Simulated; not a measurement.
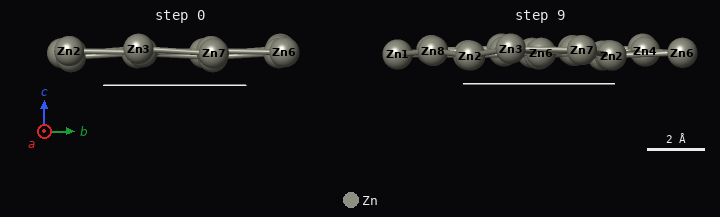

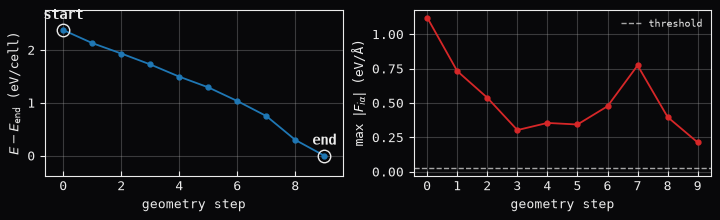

First and last geometry of a relaxation of a free-standing layer of Zn (a generated structure, set up in P1) (coarse preliminary run), with the history of the run. A ball-and-stick model of the cell of the calculation, outlined in the plane, without the vacuum, seen along the a axis.

Theory: DFT PBE, scalar-relativistic, plane waves, PAW.

The input:
```yaml
crystal:
  lattice:
    - [10.2262936067, 0.1103695225, 0.0]
    - [0.0551847612, 5.0358522294, 0.0]
    - [0.0, 0.0, 23.8]
  atoms:
    - { symbol: Zn, position: [0.3773999048, 0.706533213, 0.292919402] }
    - { symbol: Zn, position: [0.8685068549, 0.7573406822, 0.2962426712] }
    - { symbol: Zn, position: [0.1230701688, 0.2454151375, 0.2995690799] }
    - { symbol: Zn, position: [0.6277091139, 0.2320446582, 0.2928968293] }
    - { symbol: Zn, position: [0.3791556079, 0.2411860491, 0.297404471] }
    - { symbol: Zn, position: [0.8750102579, 0.2735292695, 0.2943459227] }
    - { symbol: Zn, position: [0.1263474747, 0.7752841571, 0.2926138394] }
    - { symbol: Zn, position: [0.6228006172, 0.7686668334, 0.2869489613] }
  periodic: [true, true, false]
basis:
  ecutwfc: 420
kpoints:
  mp_grid: { grid: [2, 4, 1] }
hamiltonian:
  xc: pbe
scf:
  occupations: { method: gaussian, width: 0.2 }
  lower_state_search: "off"
output:
  forces: true
  stress: true
  eigenvalues: true
relax:
  adjacent_minimum: "off"
  f_tol: 0.025
  max_steps: 60
  cell: { stress_2d_tol: 0.08 }
```

Run as
```bash
dft run input.yaml --threads 1 --pin off --max-ram 2560MiB --backend cpu --events-out ev --progress --plain --runs-dir out
```

What do the curves and the structures tell?

Answer. The run was cut off at its time limit before the relaxation converged, so the last structure is only a point on the way. Zn5 moves most relative to the cell and the layer's centre: 1.19 Å at 82° to the normal (−c side). In the plane the drawn cell goes a 10.227 → 8.973 Å (−12.3 %), b 5.036 → 5.019 Å (−0.3 %). Among the contacts that change: Zn6–Zn8 3.553 → 2.484 Å, Zn1–Zn4 3.464 → 2.477 Å, Zn2–Zn4 3.396 → 2.458 Å, Zn5–Zn8 3.417 → 2.491 Å. New bonds form, among them: Zn2–Zn4 (3.40 → 2.46 Å). Bond angles that change, for instance: Zn3–Zn5–Zn4 178.6° → 121.5°, Zn7–Zn2–Zn8 172.4° → 124.0°, Zn7–Zn1–Zn8 164.8° → 121.8°. After 9 geometry steps the energy has fallen by 2.377 eV per cell of the calculation. The largest force component goes from 1.1 to 0.21 eV/Å.

The PBE cell relaxation behind this (8 atoms in its input) was stopped at its time limit after 8.5 min of wall time on one thread of Intel Xeon at 2.7 GHz, with a peak memory of 1.1 GiB. The host was shared, and the program was a development build.
